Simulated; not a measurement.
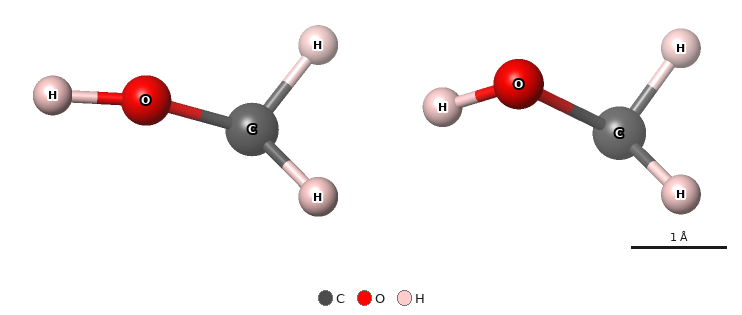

Two geometries of CH$_{3}$O (charge −1), drawn at one scale. One is the start of a relaxation, the other its converged end. A ball-and-stick model, seen at a tilt.

Computed with an electronic-structure code, RKS B3LYP-D4/def2-TZVP. (no spin polarisation; force threshold 0.02 eV/Å; at most 50 steps)

Q: Which geometry has the lower energy?

A: The right one is the relaxed one. The run was meant to prepare an end point of a later path (hydrogen shift) calculation, from a guessed geometry; whether the relaxed structure still is that end point isn't judged here. Over 6 geometry steps the energy falls by 48.3 kcal/mol. The largest force component goes from 8.1 to 0.015 eV/Å. The largest move after the best rigid fit is that of the O atom, 0.37 Å. By element the largest moves are O 0.37 Å, H 0.33 Å, C 0.09 Å. Some distances before and after: C–O 1.293 → 1.535 Å, C–H 1.157 → 1.117 Å, H–O 0.990 → 0.956 Å. Among the angles between lasting bonds that change: C–O–H 156.1° → 100.6°, O–C–H 115.8° → 103.2°.

Limits of the set-up: the basis has no diffuse functions, which an anion needs.

Time and hardware: the B3LYP-D4/def2-TZVP relaxation behind this (5 atoms in its input) took 9.7 s (wall time) on one thread of Arm Neoverse V1, with a peak memory of 0.11 GiB. The host was shared with other jobs. The program was a development build.
